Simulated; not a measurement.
# ScAl2As3: one candidate of a structure search

Aim: relax a trial structure of ScAl2As3 and see where it ends.

Method: DFT PBE, scalar-relativistic, plane waves, PAW.

1 further run of the same task is left out (it didn't finish).

## Step 1: Starting point

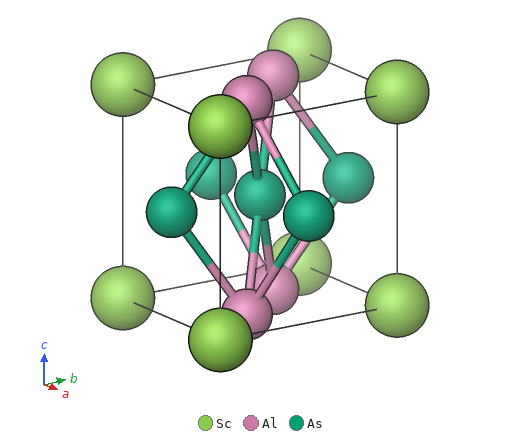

Start, viewed slightly off an axis; scandium green, aluminium pink, arsenic teal. Atoms on the faces are drawn again on the opposite ones.

Coordinates:

```xyz
6
Lattice="5.6749 0.0000 0.0000 -2.8374 4.9146 0.0000 0.0000 0.0000 4.4138" Properties=species:S:1:pos:R:3 pbc="T T T"
Sc    0.0000    0.0000    0.0000
Al    0.0000    3.2764    0.0000
Al    2.8374    1.6382    0.0000
As    2.8374    0.0000    2.2069
As    1.4187    2.4573    2.2069
As   -1.4187    2.4573    2.2069
```

A structure generator made this guess: species swapped into a database cell of GdAl3Pd2 (P6/mmm, No. 191), with Sc on the Gd sites, As on the Al sites and Al on the Pd sites. The dimensions are guesses.

## Step 2: Probe: one point on a coarse mesh

input.yaml reads:

```yaml
crystal:
  lattice:
    - [5.67488865, 0.0, 0.0]
    - [-2.83744433, 4.91459774, 0.0]
    - [0.0, 0.0, 4.41381403]
  atoms:
    - { symbol: Sc, position: [0.0, 0.0, 0.0] }
    - { symbol: Al, position: [0.33333333, 0.66666667, 0.0] }
    - { symbol: Al, position: [0.66666667, 0.33333333, 0.0] }
    - { symbol: As, position: [0.5, 0.0, 0.5] }
    - { symbol: As, position: [0.5, 0.5, 0.5] }
    - { symbol: As, position: [0.0, 0.5, 0.5] }
basis:
  ecutwfc: 420
kpoints:
  mp_grid: { grid: [6, 6, 4] }
hamiltonian:
  xc: pbe
scf:
  occupations: { method: gaussian, width: 0.1 }
  lower_state_search: "off"
output:
  forces: true
  stress: true
  eigenvalues: true
```

Started as:

```bash
dft run input.yaml --threads 1 --pin off --max-ram 2560MiB --backend cpu --events-out ev --progress --plain --runs-dir out
```

Log (excerpt; [...] marks lines left out):

```text
[...]
SCF converged after 6 iterations
Free energy (F): -17778.174320 eV
[...]
E sigma→0 (E₀):  -17778.162737 eV
Entropy (-TS):   -0.023166 eV (-3.861 meV/atom)
Fermi energy:    9.931681 eV
[...]
--- Forces (eV/Å), atoms counted from 1 ---
  atom   1  Sc    -0.00000000    -0.00000000     0.00000000
  atom   2  Al    -0.00000000     0.00000000     0.00000000
  atom   3  Al    -0.00000000    -0.00000000     0.00000000
  atom   4  As     0.00000000     0.00000000     0.00000000
  atom   5  As     0.00000000     0.00000000     0.00000000
  atom   6  As     0.00000000     0.00000000     0.00000000
[...]
--- Stress (GPa, compression-positive) ---
        0.959789      -0.000000       0.000000
       -0.000000       0.959789       0.000000
        0.000000       0.000000       0.164305
  P = ⅓ Tr σ = 0.6946 GPa (6.946 kbar)
--- Band table (eV; the first three rows and the last of 21) ---
[...]
```

It took 6.7 s on 1 thread of Arm Neoverse V2, shared host; peak memory 0.41 GiB.

From the probe: pressure 0.7 GPa, largest force 0.00 eV/Å, gap on this mesh none (metal). The relaxation goes to the converged mesh at once.

## Step 3: Spin check on a coarse mesh

input.yaml, as its differences from that of step 2:

```diff
@@ -6,3 +6,3 @@
   atoms:
-    - { symbol: Sc, position: [0.0, 0.0, 0.0] }
+    - { symbol: Sc, position: [0.0, 0.0, 0.0], spin: 1.0 }
     - { symbol: Al, position: [0.33333333, 0.66666667, 0.0] }
@@ -25 +25,4 @@
   eigenvalues: true
+  populations: true
+magnetization:
+  spin_polarized: true
```

Started as:

```bash
dft run input.yaml --threads 1 --pin off --max-ram 2560MiB --backend cpu --events-out ev --progress --plain --runs-dir out
```

Log (excerpt; [...] marks lines left out):

```text
[...]
SCF converged after 18 iterations
Magnetization: -0.0000 μB (31.0000 up, 31.0000 down)
Absolute magnetization: 0.0000 μB (∫|ρ↑−ρ↓|, with the PAW one-centre terms)
Spin contamination: 0.0000 ħ² per cell (⟨S²⟩ above its minimum at these occupations)
[...]
       -0.000000       0.960277       0.000000
        0.000000       0.000000       0.163763
  P = ⅓ Tr σ = 0.6948 GPa (6.948 kbar)
--- Band table (eV; the first three rows and the last of 42) ---
[...]
--- Löwdin populations: 6 sites ---
  site symbol       q [e]    m [muB]
     0     Sc     10.2553    -0.0000
     1     Al      3.0524    -0.0000
     2     Al      3.0524    -0.0000
     3     As     15.0895    -0.0000
     4     As     15.0895    -0.0000
     5     As     15.0895    -0.0000
  spilling = 0.005992 (of n_electrons = 62.000000)
```

Wall time 27 s (1 thread of Arm Neoverse V2, shared host); peak memory 0.47 GiB.

Site by site:

| atom | Löwdin electrons |
| --- | --- |
| Sc1 | 10.26 |
| Al2 | 3.05 |
| Al3 | 3.05 |
| As4 | 15.09 |
| As5 | 15.09 |
| As6 | 15.09 |

The Löwdin counts miss 0.37 of the 62 electrons, which the atomic orbitals do not span, so they are no charges.

The same cell is solved with trial moments on Sc. The largest site moment that stays is 0.00 μB and the cell's total 0.00 μB. The workflow keeps spin only above 0.25 μB on a site, so the next run goes without spin.

(Continued in part 2 of 3.)
